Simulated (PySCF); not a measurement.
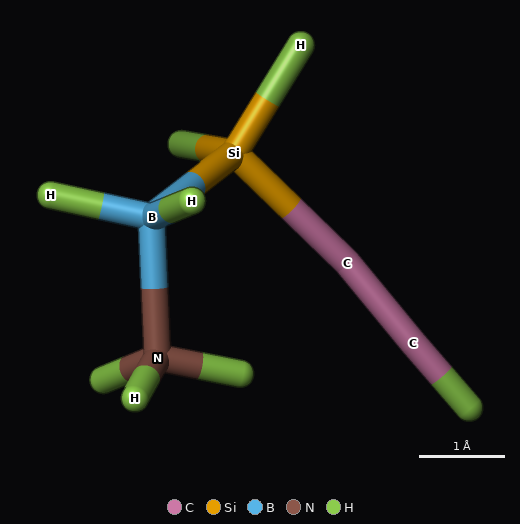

*The structure as given in the input (stick view, seen at a tilt).*

# C2H8BNSi: geometry relaxation

- system: C2H8BNSi
- method: PBE0-D3(BJ)/def2-SVP geometry optimisation, gas phase (PySCF 2.14.0)

It belongs to a series of runs on one base structure; here: H on Si replaced by ethynyl.

**The input**
```
{"job": {"xc": "PBE0", "basis": "def2-SVP", "d3": "d3bj", "grid": 1, "shake": 0.01, "kind": "geom"}, "charge": 0, "multiplicity": 1}
C      2.100860    -1.370890    -0.559350
C      1.658120    -0.272010    -0.225020
Si     0.711700     1.266060     0.317400
B     -1.059320     0.589450     0.682120
N     -1.293850    -0.678050    -0.384240
H      2.515630    -2.252310    -0.862500
H      0.956840     2.158140    -0.842600
H      1.597110     1.851660     1.379580
H     -1.989750     1.349440     0.474970
H     -1.220040     0.095580     1.779350
H     -2.089100    -1.252350    -0.095890
H     -0.416940    -1.209140    -0.357130
H     -1.465450    -0.292460    -1.317010
```

The first line tells a small driver script what to run in PySCF; the rest is the geometry in Å.

Hardware: 1 CPU thread, shared host.

Launched with:
```bash
OMP_NUM_THREADS=1 python <driver script> task.json out
```

**The program's output**
```
step   0  E = -449.53486445  max force = 0.060869
step   1  E = -449.54295022  max force = 0.019208
step   2  E = -449.54360035  max force = 0.004760
step   3  E = -449.54391587  max force = 0.005483
step   4  E = -449.54405212  max force = 0.003350
step   5  E = -449.54409326  max force = 0.000659
step   6  E = -449.54410305  max force = 0.000499
step   7  E = -449.54410592  max force = 0.000405
optimisation converged
```

**Trajectory as extended XYZ (Å, eV, eV/Å), 8 frames, from step=0 to step=7**
```
13
Properties=species:S:1:pos:R:3:forces:R:3 step=0 energy=-12232.46673
C     2.1009   -1.3709   -0.5594   -1.4152   3.1300   0.9406
C     1.6581   -0.2720   -0.2250    0.2341  -0.8481  -0.1296
Si    0.7117    1.2661    0.3174    1.8895   0.0445  -0.1188
B    -1.0593    0.5895    0.6821   -1.9398  -0.8140  -0.1288
N    -1.2938   -0.6781   -0.3842   -0.0651   0.8676   0.6008
H     2.5156   -2.2523   -0.8625    1.0819  -2.2605  -0.7345
H     0.9568    2.1581   -0.8426   -0.1937   0.2926  -0.3089
H     1.5971    1.8517    1.3796   -0.2628   0.0022   0.1449
H    -1.9897    1.3494    0.4750    0.0627   0.2013  -0.0774
H    -1.2200    0.0956    1.7793    0.3067  -0.0489   0.2044
H    -2.0891   -1.2524   -0.0959    0.1729   0.0661  -0.1062
H    -0.4169   -1.2091   -0.3571   -0.0081  -0.2777  -0.3641
H    -1.4654   -0.2925   -1.3170    0.1370  -0.3549   0.0775
13
Properties=species:S:1:pos:R:3:forces:R:3 step=1 energy=-12232.68675
C     2.0339   -1.3589   -0.6833    0.5710  -0.9877  -0.1414
C     1.7385   -0.2798   -0.2007   -0.3699   0.5532  -0.0101
Si    0.8162    1.2637    0.3167   -0.1397  -0.1074   0.0729
B    -1.0672    0.5804    0.6661    0.0143   0.0783   0.0278
N    -1.3045   -0.6682   -0.3273    0.0016  -0.0854   0.0009
H     2.4391   -2.3066   -1.0387   -0.2597   0.4726   0.0978
H     0.9900    2.2130   -0.8341    0.0663   0.0135   0.0067
H     1.5078    1.8589    1.4982    0.0796   0.0312   0.0130
H    -1.9430    1.3979    0.4473   -0.0238   0.0796  -0.0690
H    -1.1553    0.1379    1.7997    0.1051  -0.0440   0.0451
H    -2.1080   -1.2163   -0.0172    0.0330  -0.0362  -0.0891
H    -0.4694   -1.2726   -0.3493   -0.0464   0.0332   0.0291
H    -1.4735   -0.3689   -1.2889   -0.0315  -0.0010   0.0164
13
Properties=species:S:1:pos:R:3:forces:R:3 step=2 energy=-12232.70444
C     2.0551   -1.3649   -0.6698    0.1601   0.0569   0.2228
C     1.7294   -0.2795   -0.2057   -0.1338  -0.1212  -0.2448
Si    0.8069    1.2601    0.3149   -0.0192  -0.0342   0.0693
B    -1.0739    0.5825    0.6679   -0.0661   0.0546   0.0229
N    -1.3171   -0.6672   -0.3313    0.0111   0.0018   0.0158
H     2.4637   -2.2978   -1.0228   -0.0684   0.0556  -0.0310
H     0.9992    2.2109   -0.8327    0.0262   0.0117   0.0055
H     1.5193    1.8500    1.4913    0.0161   0.0048  -0.0100
H    -1.9486    1.4075    0.4525    0.0183   0.0011  -0.0282
H    -1.1421    0.1343    1.8030    0.0618  -0.0195  -0.0086
H    -2.1155   -1.2265   -0.0308   -0.0029  -0.0238  -0.0224
H    -0.4800   -1.2663   -0.3577    0.0022   0.0041   0.0095
H    -1.4917   -0.3627   -1.2900   -0.0054   0.0081  -0.0010
13
Properties=species:S:1:pos:R:3:forces:R:3 step=3 energy=-12232.71303
C     2.0738   -1.3720   -0.6476   -0.0091   0.2819   0.2123
C     1.7132   -0.2843   -0.2173   -0.0586  -0.1490  -0.1760
Si    0.7961    1.2556    0.3093    0.0760   0.0261   0.0428
B    -1.0823    0.5857    0.6702   -0.0721   0.0175   0.0062
N    -1.3257   -0.6606   -0.3364   -0.0063   0.0207   0.0026
H     2.4866   -2.2977   -0.9959    0.0421  -0.1549  -0.0763
H     1.0041    2.2116   -0.8323   -0.0062   0.0016   0.0015
H     1.5277    1.8359    1.4802   -0.0138  -0.0071  -0.0047
H    -1.9571    1.4133    0.4620    0.0185  -0.0289   0.0072
H    -1.1248    0.1261    1.8025    0.0129   0.0029  -0.0169
H    -2.1169   -1.2349   -0.0448   -0.0103  -0.0002   0.0144
H    -0.4829   -1.2505   -0.3698    0.0165  -0.0131  -0.0068
H    -1.5071   -0.3476   -1.2912    0.0105   0.0025  -0.0062
13
Properties=species:S:1:pos:R:3:forces:R:3 step=4 energy=-12232.71673
C     2.0959   -1.3769   -0.6267   -0.0352   0.1723   0.0895
C     1.7034   -0.2884   -0.2309   -0.0238  -0.0751  -0.0757
Si    0.7911    1.2526    0.3027    0.0804   0.0288   0.0117
B    -1.0882    0.5876    0.6709   -0.0175  -0.0074  -0.0117
N    -1.3366   -0.6537   -0.3422    0.0070   0.0117  -0.0097
H     2.5159   -2.3039   -0.9664    0.0387  -0.1068  -0.0334
H     1.0047    2.2148   -0.8330   -0.0178  -0.0043  -0.0017
H     1.5330    1.8230    1.4720   -0.0187  -0.0096   0.0031
H    -1.9633    1.4157    0.4734   -0.0017  -0.0208   0.0205
H    -1.1110    0.1183    1.7994   -0.0177   0.0079  -0.0062
H    -2.1241   -1.2344   -0.0523   -0.0057   0.0126   0.0215
H    -0.4919   -1.2407   -0.3850    0.0018  -0.0082  -0.0038
H    -1.5242   -0.3335   -1.2934    0.0104  -0.0011  -0.0042
13
Properties=species:S:1:pos:R:3:forces:R:3 step=5 energy=-12232.71786
C     2.1053   -1.3792   -0.6168   -0.0066   0.0248   0.0059
C     1.6983   -0.2900   -0.2408   -0.0084  -0.0049  -0.0153
Si    0.7913    1.2524    0.2982    0.0339   0.0151   0.0012
B    -1.0891    0.5882    0.6705    0.0201  -0.0084  -0.0142
N    -1.3403   -0.6495   -0.3457    0.0044   0.0013  -0.0107
H     2.5290   -2.3107   -0.9470    0.0079  -0.0201   0.0030
H     1.0014    2.2185   -0.8347   -0.0114  -0.0038  -0.0014
H     1.5349    1.8159    1.4692   -0.0068  -0.0061   0.0032
H    -1.9660    1.4150    0.4809   -0.0111  -0.0075   0.0150
H    -1.1062    0.1140    1.7967   -0.0190   0.0051   0.0025
H    -2.1278   -1.2292   -0.0535   -0.0033   0.0104   0.0094
H    -0.4967   -1.2380   -0.3925   -0.0040  -0.0029   0.0026
H    -1.5298   -0.3268   -1.2958    0.0043  -0.0030  -0.0010
13
Properties=species:S:1:pos:R:3:forces:R:3 step=6 energy=-12232.71812
C     2.1090   -1.3799   -0.6145    0.0060  -0.0257  -0.0134
C     1.6980   -0.2899   -0.2461   -0.0018   0.0155   0.0022
Si    0.7934    1.2527    0.2958   -0.0024  -0.0003  -0.0009
B    -1.0876    0.5882    0.6697    0.0249  -0.0008  -0.0076
N    -1.3420   -0.6480   -0.3471    0.0040  -0.0032  -0.0045
H     2.5344   -2.3143   -0.9373   -0.0049   0.0129   0.0102
H     0.9986    2.2205   -0.8361   -0.0034  -0.0007  -0.0006
H     1.5367    1.8128    1.4683    0.0013  -0.0020   0.0008
H    -1.9659    1.4144    0.4841   -0.0089  -0.0005   0.0064
H    -1.1065    0.1128    1.7954   -0.0094   0.0016   0.0030
H    -2.1319   -1.2232   -0.0526   -0.0018   0.0049   0.0000
H    -0.5011   -1.2402   -0.3936   -0.0054   0.0002   0.0047
H    -1.5306   -0.3255   -1.2974    0.0018  -0.0019  -0.0002
13
Properties=species:S:1:pos:R:3:forces:R:3 step=7 energy=-12232.71820
C     2.1094   -1.3805   -0.6147    0.0041  -0.0208  -0.0072
C     1.6981   -0.2897   -0.2488    0.0027   0.0102   0.0021
Si    0.7947    1.2529    0.2946   -0.0123  -0.0039  -0.0004
B    -1.0862    0.5886    0.6694    0.0128   0.0027  -0.0015
N    -1.3421   -0.6475   -0.3470    0.0000  -0.0028   0.0009
H     2.5349   -2.3161   -0.9332   -0.0045   0.0119   0.0054
H     0.9967    2.2213   -0.8373    0.0005   0.0010   0.0000
H     1.5386    1.8116    1.4672    0.0036   0.0003  -0.0010
H    -1.9653    1.4144    0.4849   -0.0035   0.0007   0.0008
H    -1.1079    0.1133    1.7951   -0.0011   0.0001   0.0014
H    -2.1345   -1.2190   -0.0522   -0.0017   0.0014  -0.0033
H    -0.5033   -1.2427   -0.3911   -0.0028   0.0003   0.0031
H    -1.5283   -0.3260   -1.2982    0.0021  -0.0009  -0.0004
```

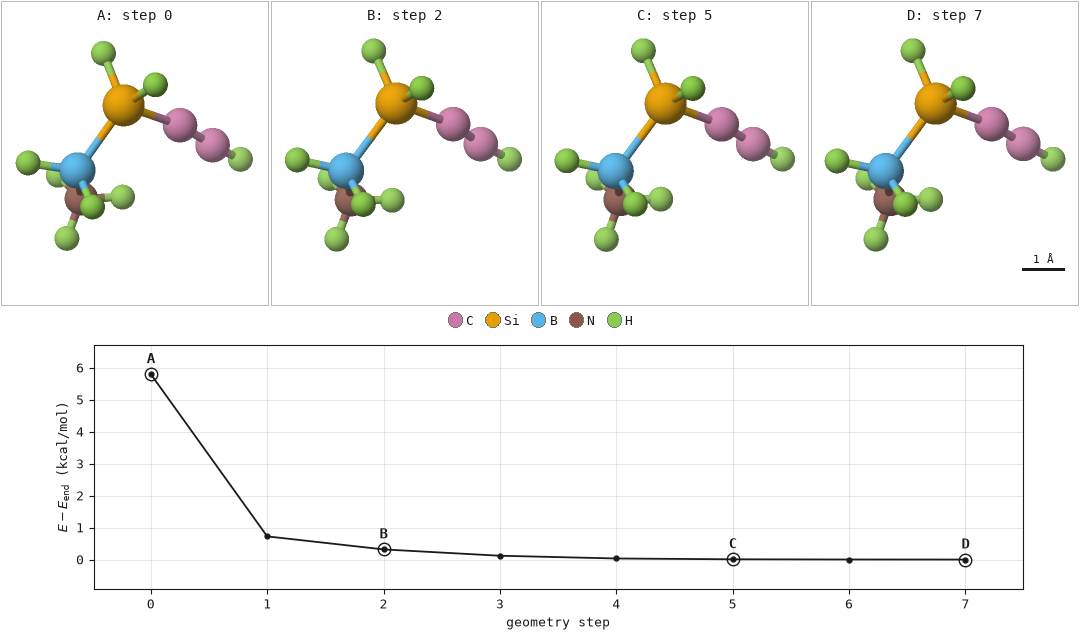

*Frames of the relaxation (ball-and-stick view, seen at a tilt) above the curves, on which the letters mark them (steps are counted from 0).*

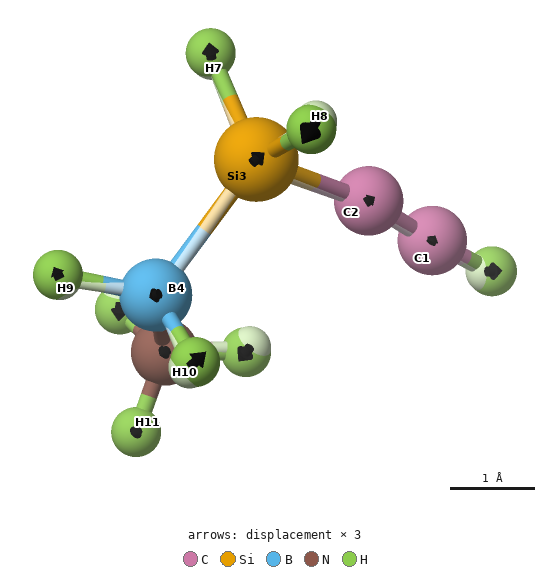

*Start (faint) and end (solid) with the displacements as black arrows, magnified 3 times (ball-and-stick view, seen at a tilt). The two geometries are laid on each other by the best rigid fit.*

Over 7 geometry steps the energy falls by 5.80 kcal/mol. The largest force component goes from 3.1 to 0.021 eV/Å. H8 moves most after the best rigid fit: 0.13 Å. By element the largest moves are H 0.13 Å, Si 0.07 Å, B 0.05 Å, N 0.05 Å, C 0.05 Å. Among the contacts that change: Si3–B4 1.931 → 2.030 Å, C1–H6 1.020 → 1.076 Å, B4–N5 1.673 → 1.621 Å, Si3–H7 1.484 → 1.503 Å. Among the angles that change: Si3–B4–H10 115.8° → 108.3°, B4–Si3–H8 122.9° → 116.0°, H9–B4–H10 107.8° → 112.9°. (Atoms are counted from 1 in the order of the input.)

**Summary**

| quantity | value |
| --- | --- |
| outcome | converged |
| total energy | −449.544106 hartree |
| dipole moment | 5.56 D |
| point group | C1 |
| wall time | 37 s |
| peak memory | 0.46 GiB |

Hardware used: one thread of Arm Neoverse V1. The machine was shared with other jobs.
